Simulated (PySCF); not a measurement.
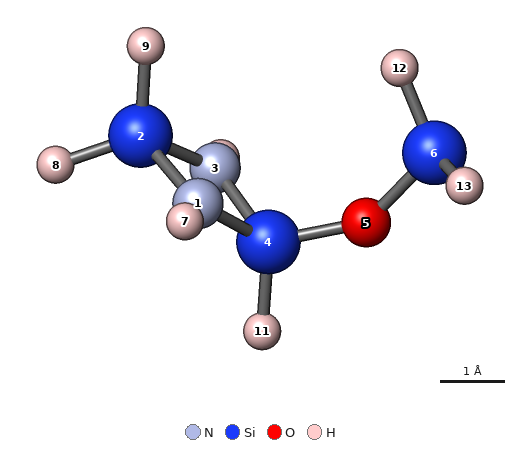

The structure as given in the input (ball-and-stick view, seen at a tilt; atoms are numbered from 1 in the order of the input). Bond lengths as drawn: H–N 0.98 to 1.01 Å, H–Si 1.44 to 1.46 Å, N–Si 1.73 to 1.79 Å and O–Si 1.58 to 1.63 Å.

**Geometry relaxation, with input and output: Si$_{3}$N$_{2}$H$_{7}$O**

- system: Si$_{3}$N$_{2}$H$_{7}$O, multiplicity 2
- method: PBE0-D3(BJ)/def2-SVP geometry optimisation, gas phase (PySCF 2.14.0)

**Input file**
```
{"job": {"xc": "PBE0", "basis": "def2-SVP", "d3": "d3bj", "grid": 2, "kind": "geom", "shake": 0.01}, "charge": 0, "multiplicity": 2}
N     -0.353373     0.306139     1.257761
Si    -1.910693     0.206330     0.438255
N     -1.090535    -0.950868    -0.553708
Si     0.448071    -0.925749     0.350985
O      1.710959    -0.485766    -0.499011
Si     2.361804     0.705586    -1.401633
H     -0.101958     0.802722     2.097367
H     -2.954092    -0.359378     1.253475
H     -2.290174     1.435813    -0.246939
H     -1.394830    -1.553293    -1.267924
H      0.820107    -2.134399     1.057571
H      1.375344     1.638868    -1.892812
H      3.389579     1.296623    -0.585984
```

The first line tells a small driver script what to run in PySCF; the rest is the geometry in Å.

Hardware: 1 CPU thread, shared host.

Run as:
```bash
OMP_NUM_THREADS=1 python <driver script> task.json out
```

**What the program printed**
```
step   0  E = -1056.53844254  max force = 0.070669
step   1  E = -1056.55178690  max force = 0.009755
step   2  E = -1056.55255141  max force = 0.004614
step   3  E = -1056.55277188  max force = 0.001795
step   4  E = -1056.55284899  max force = 0.001466
step   5  E = -1056.55292337  max force = 0.001466
step   6  E = -1056.55298191  max force = 0.001950
step   7  E = -1056.55306108  max force = 0.001702
step   8  E = -1056.55311803  max force = 0.001599
step   9  E = -1056.55316423  max force = 0.000829
step  10  E = -1056.55320332  max force = 0.001064
step  11  E = -1056.55329402  max force = 0.001950
step  12  E = -1056.55297913  max force = 0.006746
step  13  E = -1056.55342004  max force = 0.004306
step  14  E = -1056.55353230  max force = 0.003683
step  15  E = -1056.55372503  max force = 0.000916
step  16  E = -1056.55373508  max force = 0.000694
step  17  E = -1056.55375794  max force = 0.000542
step  18  E = -1056.55376364  max force = 0.000266
optimisation converged
```

**Trajectory as extended XYZ (Å, eV, eV/Å), 8 of the 19 frames kept, from step=0 to step=18**
```
13
Properties=species:S:1:pos:R:3:forces:R:3 step=0 energy=-28749.87540
N    -0.3534    0.3061    1.2578   -0.0314   0.6854   0.8247
Si   -1.9107    0.2063    0.4383    2.0665  -0.5007  -0.1715
N    -1.0905   -0.9509   -0.5537    1.0739  -0.0256   0.5320
Si    0.4481   -0.9257    0.3510   -3.6340   0.0815   0.3580
O     1.7110   -0.4858   -0.4990    1.4399  -0.2357  -0.6022
Si    2.3618    0.7056   -1.4016    0.6142  -0.4871  -0.9333
H    -0.1020    0.8027    2.0974    0.1180   0.0662   0.1145
H    -2.9541   -0.3594    1.2535   -1.0060  -0.1583   0.5679
H    -2.2902    1.4358   -0.2469   -0.4800   0.6018  -0.2043
H    -1.3948   -1.5533   -1.2679   -0.4801  -0.8330  -1.0584
H     0.8201   -2.1344    1.0576    0.2458  -0.6135   0.2974
H     1.3753    1.6389   -1.8928   -0.7324   0.7318  -0.2483
H     3.3896    1.2966   -0.5860    0.8054   0.6872   0.5235
13
Properties=species:S:1:pos:R:3:forces:R:3 step=3 energy=-28750.26533
N    -0.3527    0.2457    1.3120    0.0396   0.0158   0.0405
Si   -1.8765    0.1903    0.4638   -0.0910  -0.0787  -0.0402
N    -1.1362   -1.0298   -0.5480    0.0285   0.0227  -0.0032
Si    0.3612   -1.0042    0.3334   -0.0923   0.0652   0.0304
O     1.7085   -0.5526   -0.5162    0.0514  -0.0482   0.0317
Si    2.3613    0.6583   -1.4457   -0.0199   0.0399  -0.0284
H    -0.0418    0.7406    2.1345    0.0038  -0.0143  -0.0127
H    -3.0495   -0.2787    1.2684    0.0245   0.0088   0.0112
H    -2.3097    1.4451   -0.2277    0.0497   0.0168  -0.0069
H    -1.4692   -1.5726   -1.3300    0.0016  -0.0032   0.0027
H     0.7707   -2.2542    1.0194    0.0059  -0.0073  -0.0215
H     1.3009    1.6233   -1.8950    0.0069  -0.0088   0.0098
H     3.4111    1.3781   -0.6517   -0.0088  -0.0086  -0.0134
13
Properties=species:S:1:pos:R:3:forces:R:3 step=5 energy=-28750.26945
N    -0.3500    0.2362    1.3313   -0.0247  -0.0502  -0.0385
Si   -1.8606    0.2035    0.4476    0.0724   0.0342   0.0147
N    -1.1159   -1.0166   -0.5566    0.0116  -0.0008   0.0432
Si    0.3649   -1.0116    0.3550   -0.0336   0.0098  -0.0754
O     1.7222   -0.5732   -0.4903    0.0468  -0.0242   0.0753
Si    2.3201    0.6484   -1.4448   -0.0257   0.0033  -0.0357
H    -0.0441    0.7204    2.1615   -0.0116   0.0018   0.0013
H    -3.0498   -0.2446    1.2362   -0.0184   0.0118  -0.0078
H    -2.2299    1.4760   -0.2480   -0.0293   0.0004   0.0078
H    -1.4382   -1.5507   -1.3492    0.0041   0.0000   0.0066
H     0.7567   -2.2746    1.0266    0.0044  -0.0020   0.0062
H     1.2232    1.5847   -1.8630    0.0018   0.0106   0.0045
H     3.3797    1.3916   -0.6890    0.0021   0.0054  -0.0023
13
Properties=species:S:1:pos:R:3:forces:R:3 step=8 energy=-28750.27474
N    -0.3417    0.2083    1.3568   -0.0164   0.0232   0.0209
Si   -1.8137    0.2434    0.4122    0.0340   0.0527   0.0356
N    -1.0745   -0.9972   -0.5691   -0.0113  -0.0230  -0.0133
Si    0.3781   -1.0365    0.3850    0.0086  -0.0822  -0.0482
O     1.7656   -0.6121   -0.4241    0.0156   0.0476   0.0316
Si    2.2314    0.6244   -1.4402   -0.0142  -0.0110  -0.0144
H    -0.0564    0.6730    2.2052    0.0071   0.0114  -0.0008
H    -3.0551   -0.1517    1.1473   -0.0051  -0.0152  -0.0092
H    -2.1011    1.5373   -0.2835   -0.0197  -0.0101  -0.0047
H    -1.3833   -1.5177   -1.3758   -0.0029   0.0071  -0.0097
H     0.7329   -2.3154    1.0479   -0.0033   0.0085   0.0078
H     1.0689    1.5213   -1.7557   -0.0026   0.0011   0.0005
H     3.3270    1.4123   -0.7888    0.0102  -0.0101   0.0037
13
Properties=species:S:1:pos:R:3:forces:R:3 step=10 energy=-28750.27707
N    -0.3438    0.2116    1.3581    0.0051   0.0071   0.0149
Si   -1.8085    0.2524    0.4077   -0.0547  -0.0292  -0.0115
N    -1.0706   -0.9962   -0.5692    0.0192   0.0056  -0.0112
Si    0.3778   -1.0403    0.3905   -0.0056   0.0097   0.0217
O     1.7744   -0.6106   -0.4015   -0.0201   0.0280   0.0038
Si    2.2039    0.6155   -1.4478    0.0053  -0.0132  -0.0053
H    -0.0607    0.6807    2.2051    0.0143  -0.0001  -0.0099
H    -3.0588   -0.1469    1.1273    0.0153  -0.0056   0.0078
H    -2.1053    1.5402   -0.2951    0.0222   0.0037  -0.0022
H    -1.3792   -1.5132   -1.3784    0.0005   0.0052  -0.0025
H     0.7279   -2.3142    1.0643   -0.0053  -0.0048  -0.0048
H     1.0517    1.5521   -1.6752    0.0043   0.0011   0.0061
H     3.3695    1.3584   -0.8685   -0.0005  -0.0076  -0.0069
13
Properties=species:S:1:pos:R:3:forces:R:3 step=13 energy=-28750.28296
N    -0.4009    0.2413    1.3857    0.0393  -0.0993  -0.0430
Si   -1.8400    0.2529    0.4036   -0.1093  -0.1891  -0.1242
N    -1.0522   -0.9821   -0.5633    0.0307   0.0842   0.0190
Si    0.3651   -1.0107    0.4392    0.0401   0.2214   0.1352
O     1.7832   -0.5487   -0.3009   -0.1063  -0.0329  -0.0488
Si    2.1024    0.5822   -1.4884    0.0385  -0.0285   0.0063
H    -0.1303    0.7318    2.2248   -0.0051  -0.0149  -0.0106
H    -3.0973   -0.2068    1.0743    0.0177   0.0465   0.0377
H    -2.1706    1.5219   -0.3168    0.0535   0.0355   0.0234
H    -1.3317   -1.4859   -1.3916    0.0095  -0.0184   0.0260
H     0.7191   -2.2680    1.1390   -0.0171  -0.0320  -0.0119
H     1.1958    1.7725   -1.3503    0.0188   0.0046   0.0111
H     3.5357    0.9891   -1.3382   -0.0102   0.0229  -0.0203
13
Properties=species:S:1:pos:R:3:forces:R:3 step=15 energy=-28750.29126
N    -0.4462    0.2552    1.3992    0.0215  -0.0471  -0.0202
Si   -1.8865    0.2165    0.4110    0.0416  -0.0253  -0.0374
N    -1.0517   -0.9831   -0.5525   -0.0324   0.0323   0.0130
Si    0.3593   -0.9678    0.4613    0.0458   0.0407   0.0048
O     1.7605   -0.4982   -0.3014   -0.0273  -0.0164   0.0038
Si    2.0952    0.5982   -1.5144   -0.0032   0.0024  -0.0052
H    -0.1878    0.7582    2.2344   -0.0258  -0.0003   0.0083
H    -3.1236   -0.2650    1.0996   -0.0162   0.0202   0.0012
H    -2.2301    1.4872   -0.3008   -0.0136   0.0069   0.0124
H    -1.3067   -1.5000   -1.3802   -0.0004  -0.0207   0.0161
H     0.7349   -2.2208    1.1598    0.0011  -0.0021   0.0031
H     1.3843    1.8969   -1.2617    0.0062   0.0054  -0.0018
H     3.5766    0.8122   -1.5370    0.0028   0.0040   0.0019
13
Properties=species:S:1:pos:R:3:forces:R:3 step=18 energy=-28750.29231
N    -0.4501    0.2541    1.3962    0.0029   0.0106  -0.0003
Si   -1.8927    0.2083    0.4109   -0.0062   0.0030   0.0074
N    -1.0595   -0.9946   -0.5456    0.0071   0.0076  -0.0099
Si    0.3604   -0.9628    0.4580   -0.0094  -0.0137   0.0029
O     1.7516   -0.4900   -0.3177    0.0000   0.0061  -0.0056
Si    2.0998    0.6139   -1.5200    0.0018   0.0014   0.0023
H    -0.2002    0.7611    2.2315   -0.0021  -0.0025   0.0025
H    -3.1305   -0.2617    1.1076   -0.0002  -0.0015  -0.0024
H    -2.2430    1.4778   -0.3006    0.0050  -0.0005  -0.0025
H    -1.3166   -1.5267   -1.3630   -0.0044  -0.0082   0.0059
H     0.7472   -2.2112    1.1594    0.0067   0.0020  -0.0025
H     1.4261    1.9278   -1.2443   -0.0007  -0.0026   0.0017
H     3.5858    0.7936   -1.5550   -0.0007  -0.0016   0.0003
```

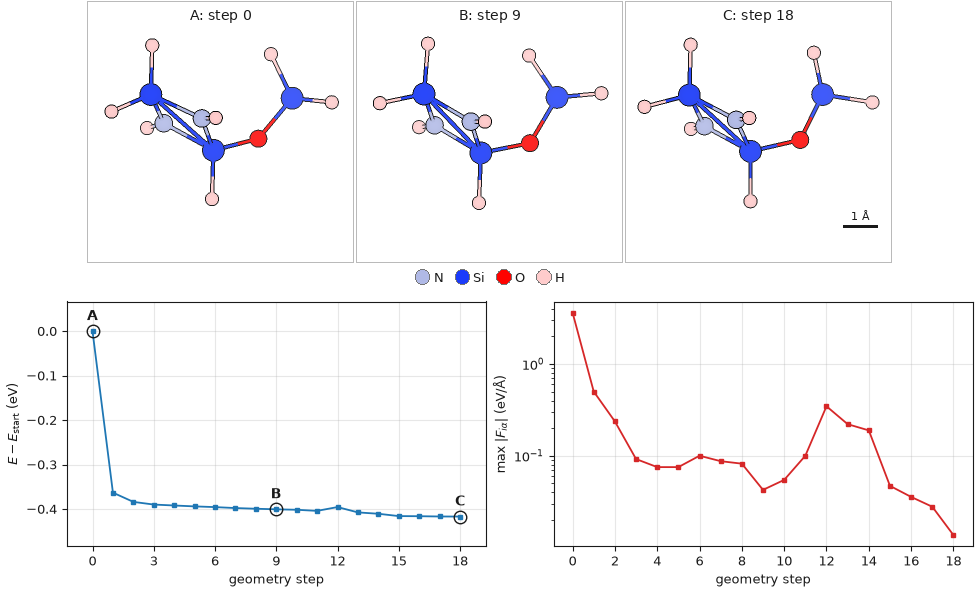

Frames of the relaxation (ball-and-stick view, seen at a tilt) above the curves, on which the letters mark them (steps are counted from 0).

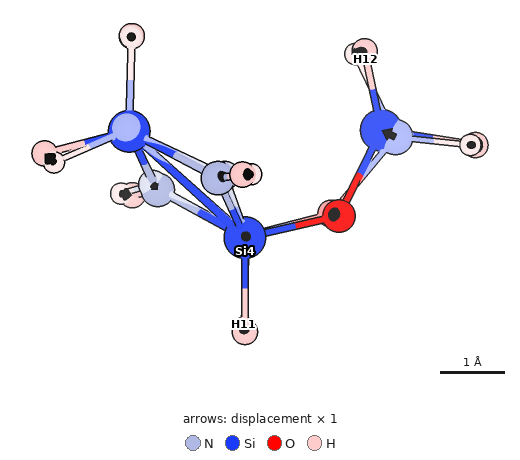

Start (faint) and end (solid) with the displacements as black arrows, at true length (ball-and-stick view, seen at a tilt). The two geometries are laid on each other by the best rigid fit. The energy falls by 0.417 eV in 18 geometry steps. Largest force component: 3.6 eV/Å at the start, 0.014 eV/Å at the end. The atom that moves furthest after the best rigid fit is H13 (0.99 Å). By element the largest moves are H 0.99 Å, O 0.26 Å, Si 0.25 Å, N 0.17 Å. Among the contacts that change: Si2–Si4 2.618 → 2.540 Å, Si4–O5 1.585 → 1.662 Å, Si2–H8 1.440 → 1.496 Å, N3–Si4 1.785 → 1.739 Å. Among the angles that change: Si4–O5–Si6 144.9° → 134.4°, H8–Si2–H9 114.1° → 107.1°, Si4–Si2–H8 120.1° → 125.5°. (Atoms are counted from 1 in the order of the input.)

**Key numbers**

| quantity | value |
| --- | --- |
| outcome | converged |
| total energy | −1056.553764 hartree |
| ⟨S²⟩ | 0.751 |
| dipole moment | 0.80 D |
| point group | C1 |
| wall time | 3.3 min |
| peak memory | 0.69 GiB |

Hardware: one thread of Intel Xeon 6975P-C. The machine was shared with other jobs.
